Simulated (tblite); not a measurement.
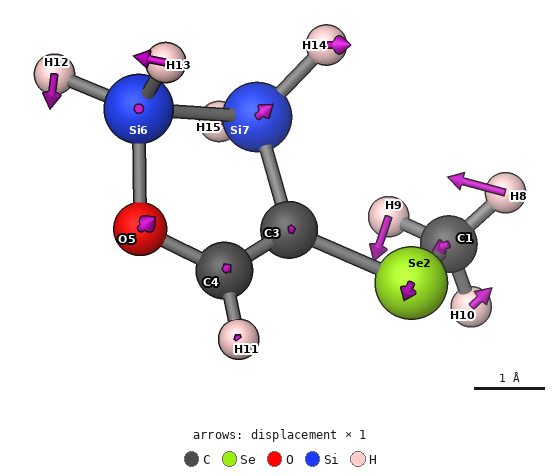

A relaxation of C3H8OSeSi2. The starting structure is drawn; purple arrows show the displacements, at their true length. The two geometries are superimposed by the best rigid fit.

The picture is a ball-and-stick view, seen from a free direction.

Theory: GFN2-xTB geometry optimisation, gas phase in tblite. 

**Which element moves most?**

Hydrogen: up to 0.88 Å, against 0.42 Å for oxygen.

**What did the optimiser do to the structure, and how much energy did it gain?**

H8 moves most after the best rigid fit: 0.88 Å. Largest moves by element: H 0.88 Å, O 0.42 Å, Si 0.34 Å, Se 0.33 Å, C 0.28 Å. Near-neighbour distances that change, for instance: O5–Si6 1.730 → 1.656 Å, C3–Si7 1.832 → 1.897 Å, C4–H11 1.120 → 1.084 Å, C3–C4 1.310 → 1.338 Å. Among the angles between lasting bonds that change: O5–Si6–H13 115.6° → 104.3°, Si7–Si6–H12 110.3° → 118.9°, Si6–Si7–H15 109.7° → 118.1°. Among other motions, torsion angles change about C1–Se2 by about 50°, O5–Si6 by about 35°, C4–O5 by about 30°. The energy falls by 18.0 kcal/mol in 148 geometry steps.

Run time: the GFN2-xTB geometry optimisation behind this (15 atoms in its input) took 2.1 s of wall time on one thread of Arm Neoverse N1, with a peak memory of 0.18 GiB. The host was shared with other jobs, which can slow a run.
